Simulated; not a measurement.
# Electron bands of SnSe₂

A single layer of SnSe₂ with a hexagonal cell, 3.2 Å from its lowest to its highest nuclei, with a = 3.774 Å in the plane. The plot shows bands taken from an LDA calculation by the program (a plane-wave cutoff of 420 eV and 6 × 6 × 1 k-points). Dots are the computed points. Zero is the top of the valence band.

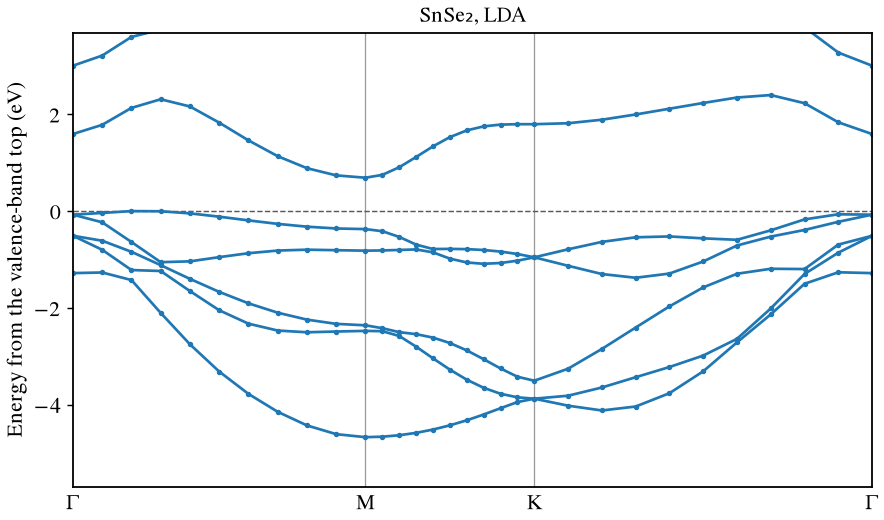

**Where on the path is the highest filled state?** Between Γ and M (about 20 % of the way from Γ).

**Where does the lowest empty state lie?** At M.

**Is the gap on this path direct, and how large is it?** Indirect, 0.69 eV; the smallest vertical gap is 1.06 eV.

Spin–orbit coupling is left out.

Run time: 1.5 s on 8 threads of Arm Neoverse V2, shared host (SCF and bands, LDA, SnSe2, 3 atoms, k-mesh 6×6×1, cutoff 420 eV).
